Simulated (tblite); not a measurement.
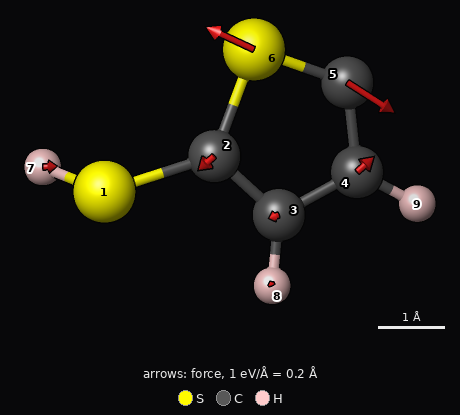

Starting geometry of C$_{4}$H$_{3}$S$_{2}$ (multiplicity 2) with the computed forces as red arrows. The picture is a ball-and-stick view, seen at a tilt.

The calculation used GFN2-xTB geometry optimisation, gas phase (tblite). 

> What follows when this structure is relaxed?

It isn't relaxed: the largest force vector, on C5, is 4.56 eV/Å. The final displacements have little in common with the starting forces (cosine between the two patterns 0.23). H7 moves most after the best rigid fit: 0.58 Å. By element the largest moves are H 0.58 Å, S 0.31 Å, C 0.25 Å. Near-neighbour distances that change, for instance: C5–S6 1.570 → 1.696 Å, S1–H7 1.402 → 1.334 Å, S1–C2 1.800 → 1.747 Å, C3–C4 1.381 → 1.421 Å. Bond angles that change, for instance: C2–S1–H7 113.3° → 96.3°, S1–C2–S6 127.4° → 121.9°, S1–C2–C3 121.6° → 126.1°. Among other motions, torsion angles change about S1–C2 by about 35°. After 50 geometry steps the energy has fallen by 55.3 kJ/mol. The run took 0.25 s on 1 thread of Arm Neoverse V1 (shared host).
